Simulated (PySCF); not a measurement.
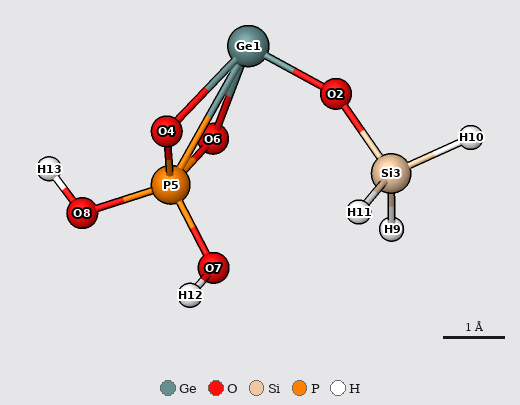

The structure (ball-and-stick view, seen at a tilt; atoms are numbered from 1 in the order of the input). Sticks mark near contacts. Bond lengths as drawn: Ge–O 1.73 to 2.18 Å, Ge–P 2.65 Å, H–O 0.96 Å, H–Si 1.46 to 1.47 Å, O–P 1.51 to 1.59 Å and O–Si 1.63 Å.

**NMR shielding calculation, with input and output: GeSiPH₅O₅**

The run: NMR shielding calculation of GeSiPH₅O₅. Method and program: GIAO PBE0/pcSseg-1 NMR shielding, non-relativistic, gas phase (PySCF 2.14.0).

The geometry comes from this level: GFN2-xTB. Figures and captions count atoms from 1; the log counts them from 0 in places.

The program's output:
```
coarse grid: 58504 points
cycle   1  E = -3085.5601388064  dE =  9.622e-01  |g| = 1.702e+00  |ddm| = 3.682e+00
cycle   2  E = -3084.8696926827  dE =  6.904e-01  |g| = 2.543e+00  |ddm| = 2.563e+00
cycle   3  E = -3085.9603976655  dE = -1.091e+00  |g| = 3.513e-01  |ddm| = 1.753e+00
cycle   4  E = -3085.9803386145  dE = -1.994e-02  |g| = 1.364e-01  |ddm| = 2.927e-01
cycle   5  E = -3085.9832944370  dE = -2.956e-03  |g| = 3.473e-02  |ddm| = 9.776e-02
cycle   6  E = -3085.9834709780  dE = -1.765e-04  |g| = 1.295e-02  |ddm| = 2.664e-02
cycle   7  E = -3085.9835005476  dE = -2.957e-05  |g| = 2.515e-03  |ddm| = 9.631e-03
cycle   8  E = -3085.9835014244  dE = -8.768e-07  |g| = 8.513e-04  |ddm| = 1.982e-03
final grid: 119792 points
cycle   9  E = -3085.9835730459  dE =  2.182e-07  |g| = 1.535e-03  |ddm| = 1.933e-03
cycle  10  E = -3085.9835717695  dE =  1.276e-06  |g| = 3.065e-03  |ddm| = 2.822e-03
cycle  11  E = -3085.9835734624  dE = -1.693e-06  |g| = 1.612e-04  |ddm| = 1.873e-03
cycle  12  E = -3085.9835734652  dE = -2.825e-09  |g| = 1.907e-05  |ddm| = 1.110e-04
cycle  13  E = -3085.9835734652  dE = -4.229e-11  |g| = 1.014e-05  |ddm| = 1.809e-05
```

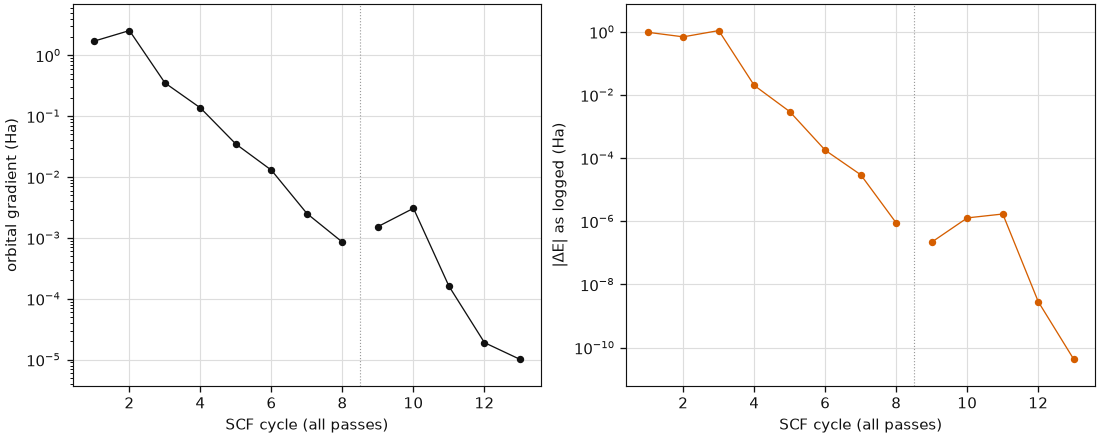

Convergence of the self-consistent field: orbital gradient and size of the energy change against the SCF cycle. The dotted line marks the change from a coarse to the final integration grid. The first 8 cycles use a coarse grid, the final grid takes over at cycle 9, and the field converges after 13 cycles in all.

```
converged SCF energy = -3085.9835734652

GIAO shielding tensors (ppm)
atom      isotropic    diamagn.    paramagn.     s11        s22        s33       span
  0 Ge    1526.524    2754.542   -1228.018   1169.031   1266.247   2144.296    975.265
  1 O      197.368     405.620    -208.252    110.575    228.036    253.493    142.919
  2 Si     394.205     880.102    -485.896    360.308    364.708    457.599     97.291
  3 O      131.497     402.168    -270.671    102.885    138.082    153.523     50.638
  4 P      310.357     967.584    -657.227    280.558    288.481    362.033     81.475
  5 O      147.600     400.279    -252.679    110.643    152.151    180.007     69.365
  6 O      229.459     392.399    -162.940    186.906    210.342    291.129    104.223
  7 O      217.580     387.413    -169.833    169.433    199.720    283.587    114.155
  8 H       26.284      30.766      -4.482     22.648     25.725     30.479      7.831
  9 H       26.562      28.641      -2.079     22.619     24.712     32.354      9.735
 10 H       26.535      30.997      -4.462     23.167     25.205     31.233      8.066
 11 H       28.243      31.884      -3.642     21.193     23.169     40.365     19.172
 12 H       28.269      29.003      -0.734     20.801     23.958     40.049     19.248
```

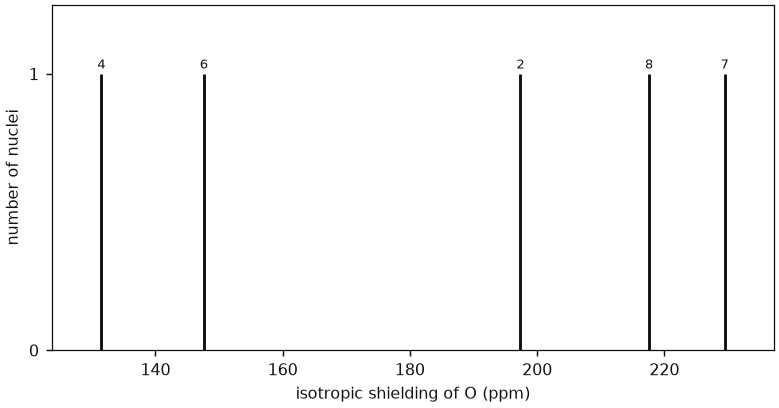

Isotropic shieldings of the oxygen nuclei in this fixed geometry, labelled by atom number; shielding grows to the right, so chemical shift grows to the left. The least shielded is O4 (131.5 ppm), the most shielded O7 (229.5 ppm).

This output came from the following input.

Input file:
```
{"job": {"kind": "nmr", "xc": "PBE0", "basis": "pcSseg-1"}, "charge": 0, "multiplicity": 1}
Ge     1.493151     1.537440     0.271715
O      1.964156    -0.074592    -0.150980
Si     1.661769    -1.628208    -0.559742
O     -0.200644     0.956441     1.462702
P     -1.085941     0.937812     0.221675
O     -0.328027     1.561010    -0.924820
O     -1.573217    -0.510669    -0.143221
O     -2.462332     1.679869     0.512142
H      0.734223    -1.690917    -1.688505
H      2.997888    -2.117300    -0.912032
H      1.125268    -2.319282     0.618662
H     -1.986337    -0.942208     0.604077
H     -2.339955     2.610604     0.688326
```

The first line tells a small driver script what to run in PySCF; the rest is the geometry in Å.

Launched with:
```bash
OMP_NUM_THREADS=1 python <driver script> task.json out
```

Results in brief:

- outcome: converged
- total energy: −3085.983573 hartree
- HOMO: −7.95 eV
- LUMO: −0.89 eV
- dipole moment: 1.84 D
- isotropic shielding, Ge: 1526.5 ppm
- isotropic shielding, O: 131.5 to 229.5 ppm
- isotropic shielding, Si: 394.2 ppm
- isotropic shielding, P: 310.4 ppm
- isotropic shielding, H: 26.3 to 28.3 ppm
- hardware: 1 CPU thread, shared host
- wall time: 39 s
- peak memory: 0.93 GiB

Remarks:

Spin–orbit coupling is left out, which matters for the heavy atoms.

Hardware used: one thread of Arm Neoverse V1. The machine was shared with other jobs.
